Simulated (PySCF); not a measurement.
**C2H7FGeSi (SMILES C=C[SiH](F)[GeH3]) at 6 levels**

Aim: a comparison of 6 runs (HF/STO-3G, HF/3-21G, HF/def2-SVP, SVWN5/STO-3G, PBE0/def2-SVP, TPSSh/6-311G**) of C2H7FGeSi. The job is set up through a Python script.

The results are computed with PySCF 2.14.0.

### 1 The system as given

C2H7FGeSi has 12 atoms, charge 0, and is taken as a singlet. SMILES: `C=C[SiH](F)[GeH3]`. Geometry: relaxed at PBE0-D4/def2-TZVP. This is one conformer, not always the lowest.

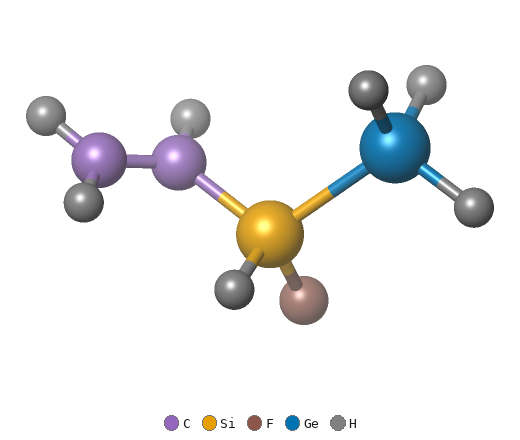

Viewed from a chosen angle; carbon purple, silicon amber, fluorine brown, germanium blue, hydrogen grey.

### 2 Energy and gradient at HF/STO-3G (run 1)

Input file job.py:

```python
import pyscf.grad
from pyscf import gto

mol = gto.Mole()
mol.atom = [
    ('C', (-0.415800, 0.450600, 2.284100)),
    ('C', (-0.826400, -0.066000, 1.127800)),
    ('Si', (0.358800, -0.832800, -0.067200)),
    ('F', (-0.080500, -2.346400, -0.386500)),
    ('Ge', (0.413300, 0.352200, -2.133700)),
    ('H', (-1.094600, 0.948200, 2.971300)),
    ('H', (0.624100, 0.397400, 2.595100)),
    ('H', (-1.880200, 0.015700, 0.866500)),
    ('H', (1.702400, -0.871700, 0.569600)),
    ('H', (0.971500, 1.767300, -1.902500)),
    ('H', (1.305100, -0.357000, -3.165900)),
    ('H', (-1.000600, 0.487000, -2.724600)),
]
mol.verbose = 3
mol.basis = 'sto-3g'
mol.max_memory = 1860
mol.build()

hf = mol.RHF()
hf.conv_tol = 1e-10
hf.kernel()
if not hf.converged:
    hf = hf.newton().run(hf.mo_coeff, hf.mo_occ)

e_tot = hf.e_tot
print(f'total energy: {e_tot:.8f} hartree')
grad = hf.Gradients().kernel()
dip = hf.dip_moment()
pop, q = hf.mulliken_pop()
```

The run is started by

```bash
$ OMP_NUM_THREADS=1 python job.py
```

Output:

```text
converged SCF energy = -2514.28859033368
total energy: -2514.28859033 hartree
--------------- RHF gradients ---------------
         x                y                z
0 C     0.0135255632     0.0124610220     0.0279962146
1 C    -0.0106809094    -0.0139310769    -0.0286339388
2 Si    -0.0301652961    -0.0181804183     0.0063633279
3 F     0.0044904923     0.0154434201    -0.0006808888
4 Ge    -0.0015022309    -0.0173347963     0.0211636957
5 H    -0.0032328163     0.0016490713     0.0000576839
6 H     0.0036024930    -0.0020205060    -0.0008897571
7 H    -0.0051999398     0.0004443830    -0.0016008190
8 H     0.0284176599    -0.0013142469     0.0127764306
9 H     0.0149697181     0.0379078417     0.0071331160
10 H     0.0238558511    -0.0188489200    -0.0279187579
11 H    -0.0380805851     0.0037242265    -0.0157663072
----------------------------------------------
Dipole moment(X, Y, Z, Debye):  0.20769,  0.85852,  0.32741
 ** Mulliken pop  **
pop of  0 C 1s            1.99300
pop of  0 C 2s            1.16223
pop of  0 C 2px           0.99039
pop of  0 C 2py           0.99293
pop of  0 C 2pz           0.98636
pop of  1 C 1s            1.99311
pop of  1 C 2s            1.22907
pop of  1 C 2px           1.01592
pop of  1 C 2py           1.01372
pop of  1 C 2pz           1.01288
pop of  2 Si 1s           1.99962
pop of  2 Si 2s           1.98727
pop of  2 Si 3s           1.18999
pop of  2 Si 2px          1.96456
pop of  2 Si 2py          1.96412
pop of  2 Si 2pz          1.96465
pop of  2 Si 3px          0.74803
pop of  2 Si 3py          0.60844
pop of  2 Si 3pz          0.79063
pop of  3 F 1s            1.99916
pop of  3 F 2s            1.95716
pop of  3 F 2px           1.91735
pop of  3 F 2py           1.52418
pop of  3 F 2pz           1.93323
pop of  4 Ge 1s           1.99998
pop of  4 Ge 2s           1.99882
pop of  4 Ge 3s           1.99762
pop of  4 Ge 4s           1.27260
pop of  4 Ge 2px          1.99958
pop of  4 Ge 2py          1.99959
pop of  4 Ge 2pz          1.99959
pop of  4 Ge 3px          1.98098
pop of  4 Ge 3py          1.98112
pop of  4 Ge 3pz          1.98126
pop of  4 Ge 4px          0.82225
pop of  4 Ge 4py          0.84406
pop of  4 Ge 4pz          0.88429
pop of  4 Ge 3dxy         1.98898
pop of  4 Ge 3dyz         1.98903
pop of  4 Ge 3dz^2        1.99041
pop of  4 Ge 3dxz         1.98351
pop of  4 Ge 3dx2-y2      1.98191
pop of  5 H 1s            0.94175
pop of  6 H 1s            0.94650
pop of  7 H 1s            0.94850
pop of  8 H 1s            1.16628
pop of  9 H 1s            1.12297
pop of  10 H 1s           1.11931
pop of  11 H 1s           1.12111
 ** Mulliken atomic charges  **
charge of    0C =     -0.12490
charge of    1C =     -0.26469
charge of    2Si =      0.78269
charge of    3F =     -0.33108
charge of    4Ge =      0.30441
charge of    5H =      0.05825
charge of    6H =      0.05350
charge of    7H =      0.05150
charge of    8H =     -0.16628
charge of    9H =     -0.12297
charge of   10H =     -0.11931
charge of   11H =     -0.12111
```

Run time: 8.4 s. Hardware: 1 thread of Intel Xeon at 2.70GHz, shared host; peak memory 0.12 GiB.

### 3 Energy and gradient at HF/3-21G (run 2)

Input file input.py:

```python
import pyscf.grad
from pyscf import gto

system = gto.M(
    atom='''
C   -0.415800   0.450600   2.284100
C   -0.826400  -0.066000   1.127800
Si   0.358800  -0.832800  -0.067200
F   -0.080500  -2.346400  -0.386500
Ge   0.413300   0.352200  -2.133700
H   -1.094600   0.948200   2.971300
H    0.624100   0.397400   2.595100
H   -1.880200   0.015700   0.866500
H    1.702400  -0.871700   0.569600
H    0.971500   1.767300  -1.902500
H    1.305100  -0.357000  -3.165900
H   -1.000600   0.487000  -2.724600
''',
    charge=0,
    max_memory=1860,
    basis='3-21g',
    verbose=3,
)

calc0 = system.RHF()
calc0.conv_tol = 1e-10
calc0.kernel()
if not calc0.converged:
    calc0 = calc0.newton().run(calc0.mo_coeff, calc0.mo_occ)

e_tot = calc0.e_tot
print('E(%s) = %.9f' % ('HF', e_tot))
grad = calc0.Gradients().kernel()
dip = calc0.dip_moment()
pop, q = calc0.mulliken_pop()
```

The run is started by

```bash
$ OMP_NUM_THREADS=1 python input.py
```

Output:

```text
converged SCF energy = -2531.03503564114
E(HF) = -2531.035035641
--------------- RHF gradients ---------------
         x                y                z
0 C     0.0026971276     0.0011009736     0.0018424645
1 C     0.0088156605    -0.0140625933    -0.0169359195
2 Si    -0.0143089474    -0.0157131539    -0.0003556247
3 F     0.0071738141     0.0284689592     0.0066575879
4 Ge    -0.0008694649    -0.0035968129     0.0064113273
5 H    -0.0059265439     0.0042010608     0.0052163001
6 H     0.0081772224    -0.0006988384     0.0018281926
7 H    -0.0079637246     0.0012498182    -0.0021139200
8 H     0.0020718091    -0.0020210764     0.0001207543
9 H     0.0000039480     0.0003192872    -0.0011594798
10 H    -0.0002665795     0.0004014104    -0.0006148024
11 H     0.0003956787     0.0003509656    -0.0008968805
----------------------------------------------
Dipole moment(X, Y, Z, Debye):  0.02255,  2.02108,  1.20753
 ** Mulliken pop  **
pop of  0 C 1s            1.98737
pop of  0 C 2s            0.39926
pop of  0 C 3s            0.97096
pop of  0 C 2px           0.56681
pop of  0 C 2py           0.42616
pop of  0 C 2pz           0.57021
pop of  0 C 3px           0.54304
pop of  0 C 3py           0.52681
pop of  0 C 3pz           0.38637
pop of  1 C 1s            1.98810
pop of  1 C 2s            0.36787
pop of  1 C 3s            1.08272
pop of  1 C 2px           0.55496
pop of  1 C 2py           0.44523
pop of  1 C 2pz           0.56972
pop of  1 C 3px           0.64912
pop of  1 C 3py           0.62710
pop of  1 C 3pz           0.48345
pop of  2 Si 1s           1.99852
pop of  2 Si 2s           1.97331
pop of  2 Si 3s           0.69967
pop of  2 Si 4s           0.39176
pop of  2 Si 2px          1.95680
pop of  2 Si 2py          1.95304
pop of  2 Si 2pz          1.95652
pop of  2 Si 3px          0.51960
pop of  2 Si 3py          0.38129
pop of  2 Si 3pz          0.56549
pop of  2 Si 4px          0.13449
pop of  2 Si 4py          0.07723
pop of  2 Si 4pz          0.15922
pop of  3 F 1s            1.98467
pop of  3 F 2s            0.43874
pop of  3 F 3s            1.54292
pop of  3 F 2px           0.84725
pop of  3 F 2py           0.75822
pop of  3 F 2pz           0.86042
pop of  3 F 3px           1.04187
pop of  3 F 3py           0.97811
pop of  3 F 3pz           1.05147
pop of  4 Ge 1s           1.99982
pop of  4 Ge 2s           1.99805
pop of  4 Ge 3s           1.99662
pop of  4 Ge 4s           0.74412
pop of  4 Ge 5s           0.58932
pop of  4 Ge 2px          1.99819
pop of  4 Ge 2py          1.99820
pop of  4 Ge 2pz          1.99820
pop of  4 Ge 3px          1.98528
pop of  4 Ge 3py          1.98533
pop of  4 Ge 3pz          1.98536
pop of  4 Ge 4px          0.54464
pop of  4 Ge 4py          0.56669
pop of  4 Ge 4pz          0.60312
pop of  4 Ge 5px          0.20206
pop of  4 Ge 5py          0.20377
pop of  4 Ge 5pz          0.18773
pop of  4 Ge 3dxy         1.99509
pop of  4 Ge 3dyz         1.99470
pop of  4 Ge 3dz^2        1.99514
pop of  4 Ge 3dxz         1.99360
pop of  4 Ge 3dx2-y2      1.99266
pop of  5 H 1s            0.47139
pop of  5 H 2s            0.30096
pop of  6 H 1s            0.47303
pop of  6 H 2s            0.30805
pop of  7 H 1s            0.46123
pop of  7 H 2s            0.29818
pop of  8 H 1s            0.43058
pop of  8 H 2s            0.81364
pop of  9 H 1s            0.40736
pop of  9 H 2s            0.75346
pop of  10 H 1s           0.40742
pop of  10 H 2s           0.74670
pop of  11 H 1s           0.40754
pop of  11 H 2s           0.74692
 ** Mulliken atomic charges  **
charge of    0C =     -0.37700
charge of    1C =     -0.76828
charge of    2Si =      1.23306
charge of    3F =     -0.50366
charge of    4Ge =      0.44232
charge of    5H =      0.22765
charge of    6H =      0.21893
charge of    7H =      0.24059
charge of    8H =     -0.24421
charge of    9H =     -0.16083
charge of   10H =     -0.15412
charge of   11H =     -0.15445
```

Wall time 5.7 s (1 thread of Intel Xeon at 2.70GHz, shared host); peak memory 0.15 GiB.

### 4 Energy and forces at HF/def2-SVP (run 3)

Input file run.py:

```python
from pyscf import gto

molecule = gto.M(
    atom=[
    ('C', (-0.415800, 0.450600, 2.284100)),
    ('C', (-0.826400, -0.066000, 1.127800)),
    ('Si', (0.358800, -0.832800, -0.067200)),
    ('F', (-0.080500, -2.346400, -0.386500)),
    ('Ge', (0.413300, 0.352200, -2.133700)),
    ('H', (-1.094600, 0.948200, 2.971300)),
    ('H', (0.624100, 0.397400, 2.595100)),
    ('H', (-1.880200, 0.015700, 0.866500)),
    ('H', (1.702400, -0.871700, 0.569600)),
    ('H', (0.971500, 1.767300, -1.902500)),
    ('H', (1.305100, -0.357000, -3.165900)),
    ('H', (-1.000600, 0.487000, -2.724600)),
],
    max_memory=1860,
    verbose=3,
    basis='def2-svp',
)

mf = molecule.RHF()
mf.conv_tol = 1e-10
mf.kernel()
if not mf.converged:
    mf = mf.newton().run(mf.mo_coeff, mf.mo_occ)

e_tot = mf.e_tot
print('E = %.10f Eh' % e_tot)
grad = mf.nuc_grad_method().kernel()
mf.analyze()
```

The run is started by

```bash
$ OMP_NUM_THREADS=1 python run.py
```

Output:

```text
converged SCF energy = -2543.09224956916
[... 15 lines left out ...]
MO #6   energy= -46.2215455610778  occ= 2
[... 10 lines left out ...]
MO #17  energy= -4.27626584764864  occ= 2
[... 10 lines left out ...]
MO #28  energy= -0.667396617628992 occ= 2
[... 10 lines left out ...]
MO #39  energy= 0.137157346318625  occ= 0
[... 10 lines left out ...]
MO #50  energy= 0.400361649776354  occ= 0
[... 10 lines left out ...]
MO #61  energy= 0.661125651021504  occ= 0
[... 10 lines left out ...]
MO #72  energy= 0.895540992351329  occ= 0
[... 10 lines left out ...]
MO #83  energy= 1.44176056931856   occ= 0
[... 10 lines left out ...]
MO #94  energy= 1.88158391769926   occ= 0
[... 10 lines left out ...]
MO #105 energy= 2.18871272590539   occ= 0
[... 10 lines left out ...]
MO #116 energy= 3.01594781247526   occ= 0
[... 10 lines left out ...]
MO #127 energy= 3.95602866259498   occ= 0
[... 13 lines left out ...]
Dipole moment(X, Y, Z, Debye): -0.02705,  1.69825,  1.26280
```

Wall time 30 s (1 thread of Intel Xeon at 2.70GHz, shared host); peak memory 0.37 GiB.

Runs 4 to 5 aren't shown in full; the table further down has their settings and results.

### 5 Energy and forces at TPSSh/6-311G(d,p) (run 6)

Input file input.py:

```python
import pyscf.grad
from pyscf import gto, dft

mol = gto.M(
    atom='''
C     -0.415800     0.450600     2.284100
C     -0.826400    -0.066000     1.127800
Si     0.358800    -0.832800    -0.067200
F     -0.080500    -2.346400    -0.386500
Ge     0.413300     0.352200    -2.133700
H     -1.094600     0.948200     2.971300
H      0.624100     0.397400     2.595100
H     -1.880200     0.015700     0.866500
H      1.702400    -0.871700     0.569600
H      0.971500     1.767300    -1.902500
H      1.305100    -0.357000    -3.165900
H     -1.000600     0.487000    -2.724600
''',
    spin=0,
    basis='6-311g**',
    max_memory=1860,
    verbose=4,
    charge=0,
)

mf = dft.RKS(mol, xc='tpssh')
mf.conv_tol = 1e-10
mf.grids.level = 5
mf.kernel()
if not mf.converged:
    mf = mf.newton().run(mf.mo_coeff, mf.mo_occ)

e_tot = mf.e_tot
print(f'total energy: {e_tot:.8f} hartree')
grad = mf.Gradients().kernel()
mf.analyze()
```

The run is started by

```bash
$ OMP_NUM_THREADS=1 python input.py
```

Output:

```text
PySCF version 2.14.0

[... 106 lines left out ...]
MO #1   energy= -398.441754812778  occ= 2
[... 14 lines left out ...]
MO #16  energy= -3.59251625863991  occ= 2
[... 14 lines left out ...]
MO #31  energy= -0.409029495957911 occ= 2
[... 14 lines left out ...]
MO #46  energy= 0.0897271254003746 occ= 0
[... 14 lines left out ...]
MO #61  energy= 0.370791145898299  occ= 0
[... 14 lines left out ...]
MO #76  energy= 0.710515461276275  occ= 0
[... 14 lines left out ...]
MO #91  energy= 1.17891054380024   occ= 0
[... 14 lines left out ...]
MO #106 energy= 1.66699539588126   occ= 0
[... 14 lines left out ...]
MO #121 energy= 2.33718165130555   occ= 0
[... 14 lines left out ...]
MO #136 energy= 2.8888583460102    occ= 0
[... 14 lines left out ...]
MO #151 energy= 5.71233354880034   occ= 0
[... 14 lines left out ...]
MO #166 energy= 844.443162051927   occ= 0
[... 142 lines left out ...]
pop of  7 H 2py           0.00018
pop of  7 H 2pz           0.00009
pop of  8 H 1s            1.10742
pop of  8 H 2s            0.00427
pop of  8 H 3s            0.00135
pop of  8 H 2px           0.00338
pop of  8 H 2py           0.00027
pop of  8 H 2pz           0.00074
pop of  9 H 1s            1.04246
pop of  9 H 2s            0.00340
pop of  9 H 3s            0.00051
pop of  9 H 2px           0.00037
pop of  9 H 2py           0.00214
pop of  9 H 2pz           0.00009
pop of  10 H 1s           1.03796
pop of  10 H 2s           0.00364
pop of  10 H 3s           0.00040
pop of  10 H 2px          0.00086
pop of  10 H 2py          0.00056
pop of  10 H 2pz          0.00117
pop of  11 H 1s           1.04060
pop of  11 H 2s           0.00347
pop of  11 H 3s           0.00037
pop of  11 H 2px          0.00206
pop of  11 H 2py          0.00007
pop of  11 H 2pz          0.00043
 ** Mulliken atomic charges  **
charge of    0C =     -0.18487
charge of    1C =     -0.35774
charge of    2Si =      0.85145
charge of    3F =     -0.48090
charge of    4Ge =      0.07695
charge of    5H =      0.11790
charge of    6H =      0.11344
charge of    7H =      0.12177
charge of    8H =     -0.11742
charge of    9H =     -0.04897
charge of   10H =     -0.04460
charge of   11H =     -0.04700
Dipole moment(X, Y, Z, Debye): -0.10245,  1.53718,  1.15312
```

Wall time 4 min (1 thread of Intel Xeon at 2.70GHz, shared host); peak memory 2.1 GiB.

### 6 The series

| run | level | integration grid | energy (Eh) | dipole moment (D) | HOMO energy (eV) | LUMO energy (eV) | wall time |
| --- | --- | --- | --- | --- | --- | --- | --- |
| 1 | HF/STO-3G | – | -2514.288590 | 0.94 | -8.07 | 8.00 | 8.4 s |
| 2 | HF/3-21G | – | -2531.035036 | 2.35 | -10.27 | 2.94 | 5.7 s |
| 3 | HF/def2-SVP | – | -2543.092250 | 2.12 | -10.39 | 2.75 | 30 s |
| 4 | SVWN5/STO-3G | 5 | -2511.089949 | 0.44 | -1.91 | 1.91 | 20 s |
| 5 | PBE0/def2-SVP | 5 | -2545.722706 | 1.83 | -7.85 | -0.93 | 95 s |
| 6 | TPSSh/6-311G** | 5 | -2546.803618 | 1.92 | -7.31 | -1.42 | 4 min |

### 7 What came out

| quantity | value |
| --- | --- |
| run 6: total energy | -2546.80362 Eh |
| run 6: dipole moment | 1.92 D |
| run 6: HOMO energy | -7.31 eV |
| run 6: LUMO energy | -1.42 eV |
| run 6: HOMO–LUMO gap | 5.90 eV |
| run 6: largest force on an atom | 0.887 eV/Å |

What this shows: The dipole moment (its size) runs from 0.44 D (SVWN5/STO-3G) to 2.35 D (HF/3-21G). The two ends differ in method and basis. The HOMO–LUMO gap runs from 3.82 eV (SVWN5/STO-3G) to 16.08 eV (HF/STO-3G). Exact exchange widens orbital gaps. Totals of different functionals can't be ranked against each other. In runs 1, 4 the basis is minimal, so the values are rough. All runs together took 6.6 min, the longest 4 min.
